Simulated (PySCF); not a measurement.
# NaCd: the SCF solver's settings, part 2 of 2

PySCF 2.14.0; each run moves one setting of the base script, with the edits that it forces.

**8. Smearing width 0.2 hartree**

Run 6 changes smearing width: none → 0.2 hartree; step after the SCF: gradient → none.

Input file input.py:

```python
from pyscf import gto, scf

mol = gto.M(
    atom='Na 0 0 0; Cd 0 0 2.678',
    basis='def2-svpd',
    ecp={'Cd': 'def2-svpd'},
    charge=0,
    spin=1,
    verbose=4,
)
mf = scf.UHF(mol)
mf = scf.addons.smearing_(mf, sigma=0.2, method='fermi')
mf.kernel()
mf.dip_moment()
print('orbital energies (hartree):', [e[max(0, n-3):n+3].round(4) for e, n in zip(mf.mo_energy, mol.nelec)])
```

Started as:

```sh
$ OMP_NUM_THREADS=1 python input.py
```

The log of the run:

```text
[... 20 set-up lines left out, the same as in an earlier log ...]
******** <class 'pyscf.scf.smearing.SmearingUHF'> ********
method = SmearingUHF
[... 14 set-up lines left out, the same as in an earlier log ...]
init E= -314.03535532858
    sigma = 0.2  Optimized mu = -0.792296630937  entropy = 8.63699882554
    Total E(T) = -327.617679707821  Free energy = -329.345079472928  E0 = -328.481379590375
cycle= 1 E= -327.617679707821  delta_E= -13.6  |g|= 1.68  |ddm|= 3.15
    sigma = 0.2  Optimized mu = -0.230587596535  entropy = 21.9584254069
    Total E(T) = -322.649900609217  Free energy = -327.041585690595  E0 = -324.845743149906
cycle= 2 E= -322.649900609217  delta_E= 4.97  |g|=  2.6  |ddm|= 9.64
    sigma = 0.2  Optimized mu = -0.491113126143  entropy = 11.850728487
    Total E(T) = -327.559641852361  Free energy = -329.929787549754  E0 = -328.744714701057
cycle= 3 E= -327.559641852361  delta_E= -4.91  |g|= 0.539  |ddm|= 7.58
    sigma = 0.2  Optimized mu = -0.456211076253  entropy = 12.7560154265
    Total E(T) = -327.452652507097  Free energy = -330.003855592392  E0 = -328.728254049745
cycle= 4 E= -327.452652507097  delta_E= 0.107  |g|= 0.189  |ddm|= 0.715
    sigma = 0.2  Optimized mu = -0.445626127546  entropy = 13.0049280794
    Total E(T) = -327.411647882289  Free energy = -330.012633498175  E0 = -328.712140690232
cycle= 5 E= -327.411647882289  delta_E= 0.041  |g|= 0.0906  |ddm|= 0.24
    sigma = 0.2  Optimized mu = -0.439231066385  entropy = 13.1786317357
    Total E(T) = -327.379276377486  Free energy = -330.015002724631  E0 = -328.697139551058
cycle= 6 E= -327.379276377486  delta_E= 0.0324  |g|= 0.0212  |ddm|= 0.148
    sigma = 0.2  Optimized mu = -0.437046306732  entropy = 13.2403122227
    Total E(T) = -327.367080363643  Free energy = -330.015142808178  E0 = -328.69111158591
cycle= 7 E= -327.367080363643  delta_E= 0.0122  |g|= 0.00168  |ddm|= 0.0489
    sigma = 0.2  Optimized mu = -0.437209828122  entropy = 13.2354837392
    Total E(T) = -327.368046928774  Free energy = -330.015143676619  E0 = -328.691595302697
cycle= 8 E= -327.368046928774  delta_E= -0.000967  |g|= 0.000146  |ddm|= 0.00364
    sigma = 0.2  Optimized mu = -0.437200032068  entropy = 13.2358260066
    Total E(T) = -327.367978481382  Free energy = -330.01514368271  E0 = -328.691561082046
cycle= 9 E= -327.367978481382  delta_E= 6.84e-05  |g|= 6.83e-06  |ddm|= 0.000205
    sigma = 0.2  Optimized mu = -0.437199934872  entropy = 13.2358305991
    Total E(T) = -327.367977562908  Free energy = -330.015143682725  E0 = -328.691560622817
cycle= 10 E= -327.367977562908  delta_E= 9.18e-07  |g|= 2.2e-06  |ddm|= 9.91e-06
    sigma = 0.2  Optimized mu = -0.437199512903  entropy = 13.2358407377
    Total E(T) = -327.367975535186  Free energy = -330.015143682726  E0 = -328.691559608956
cycle= 11 E= -327.367975535186  delta_E= 2.03e-06  |g|= 1.42e-06  |ddm|= 8.58e-06
    sigma = 0.2  Optimized mu = -0.437199690387  entropy = 13.2358365033
    Total E(T) = -327.367976382076  Free energy = -330.015143682728  E0 = -328.691560032402
cycle= 12 E= -327.367976382076  delta_E= -8.47e-07  |g|= 7.56e-08  |ddm|= 3.22e-06
    sigma = 0.2  Optimized mu = -0.437199688658  entropy = 13.2358364818
    Total E(T) = -327.367976386374  Free energy = -330.015143682727  E0 = -328.691560034551
cycle= 13 E= -327.367976386374  delta_E= -4.3e-09  |g|= 7.95e-08  |ddm|= 5.11e-08
    sigma = 0.2  Optimized mu = -0.43719968988  entropy = 13.2358363915
    Total E(T) = -327.367976404422  Free energy = -330.015143682728  E0 = -328.691560043575
cycle= 14 E= -327.367976404422  delta_E= -1.8e-08  |g|= 1.16e-07  |ddm|= 5.61e-08
    sigma = 0.2  Optimized mu = -0.437199683931  entropy = 13.23583655
    Total E(T) = -327.367976372718  Free energy = -330.015143682727  E0 = -328.691560027722
cycle= 15 E= -327.367976372718  delta_E= 3.17e-08  |g|= 5.99e-08  |ddm|= 1.12e-07
    sigma = 0.2  Optimized mu = -0.437199677205  entropy = 13.2358367029
    Total E(T) = -327.367976342156  Free energy = -330.015143682727  E0 = -328.691560012442
cycle= 16 E= -327.367976342156  delta_E= 3.06e-08  |g|= 9.45e-09  |ddm|= 1.31e-07
    sigma = 0.2  Optimized mu = -0.437199677785  entropy = 13.2358366897
    Total E(T) = -327.367976344796  Free energy = -330.015143682727  E0 = -328.691560013762
cycle= 17 E= -327.367976344796  delta_E= -2.64e-09  |g|= 1.4e-08  |ddm|= 1.18e-08
    sigma = 0.2  Optimized mu = -0.4371996767  entropy = 13.235836709
    Total E(T) = -327.367976340927  Free energy = -330.015143682727  E0 = -328.691560011827
cycle= 18 E= -327.367976340927  delta_E= 3.87e-09  |g|= 1.01e-08  |ddm|= 1.72e-08
    sigma = 0.2  Optimized mu = -0.437199676737  entropy = 13.2358367095
    Total E(T) = -327.367976340833  Free energy = -330.015143682727  E0 = -328.69156001178
cycle= 19 E= -327.367976340833  delta_E= 9.36e-11  |g|= 9.03e-09  |ddm|= 3.53e-09
    sigma = 0.2  Optimized mu = -0.43719967574  entropy = 13.2358367509
    Total E(T) = -327.367976332548  Free energy = -330.015143682727  E0 = -328.691560007637
Extra cycle  E= -327.367976332548  delta_E= 8.29e-09  |g|= 8.97e-09  |ddm|= 2.48e-08
converged SCF energy = -327.367976332548  <S^2> = 3.5527137e-14  2S+1 = 1
Dipole moment(X, Y, Z, Debye):  0.00000,  0.00000,  7.20161
orbital energies (hartree): [array([-1.0209, -0.3335, -0.0988, -0.0838, -0.0838, -0.0029]), array([-1.0209, -1.0209, -0.3335, -0.0988, -0.0838, -0.0838])]
```

Run time: 1.2 s. Hardware: 1 thread of Arm Neoverse V1, shared host.

The smearing width (0.2 hartree) was meant as a poor choice, so the numbers below may not describe NaCd as the base run means it. Outcome: E(SCF) = -327.367976 Eh, ⟨S²⟩ = 0.000, μ = 7.20 D.

Smearing with one chemical potential does not keep the typed spin. The energy is that at the smeared occupations, without the entropy term. Smearing with one chemical potential need not keep the typed spin, and ⟨S²⟩ has no meaning at fractional occupations. Both spins end with the same levels: the smearing has lost the typed open shell.

**9. Comparison**

What follows sums up all 2 parts.

```csv
run,E(SCF) (hartree),from base (eV),cycles,"gap, α spin (eV)",SCF dipole (D)
base,-328.620200,0,14,4.81,0.47
DIIS space 2,-328.620200,0.0000,25,4.81,0.47
cycle limit 200,-328.620200,0.0000,14,4.81,0.47
convergence threshold 1e-11 hartree,-328.620200,0.0000,16,4.81,0.47
point-group symmetry on,-328.620200,0.0000,14,4.81,0.47
initial guess random,-328.620200,0.0000,14,4.81,0.47
smearing width 0.2 hartree (poor choice),-327.367976,not comparable,19,n/a,7.20
```

Wall time on 1 thread of Arm Neoverse V1, shared host, start-up included: base 2.2 s; DIIS space 2 2.3 s; cycle limit 200 2.1 s; convergence threshold 1e-11 hartree 2.2 s; point-group symmetry on 2.1 s; initial guess random 2.1 s; smearing width 0.2 hartree (poor choice) 1.2 s.

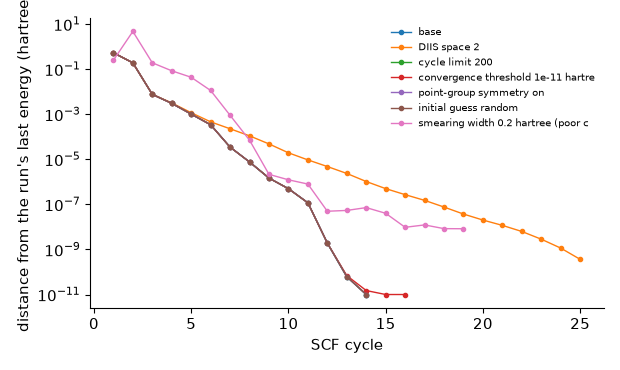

Convergence of the SCF energy, run by run.

**Reading.** The SCF energy stays the same, to the digits that matter, with DIIS space 2 or cycle limit 200 or convergence threshold 1e-11 hartree or point-group symmetry on or initial guess random. PySCF falls back to minao for a guess that it doesn't know or can't read, so that run repeats the base. The base needs 14 cycles and the run with DIIS space 2 needs 25. Rows marked «poor choice» come from settings spoiled on purpose.
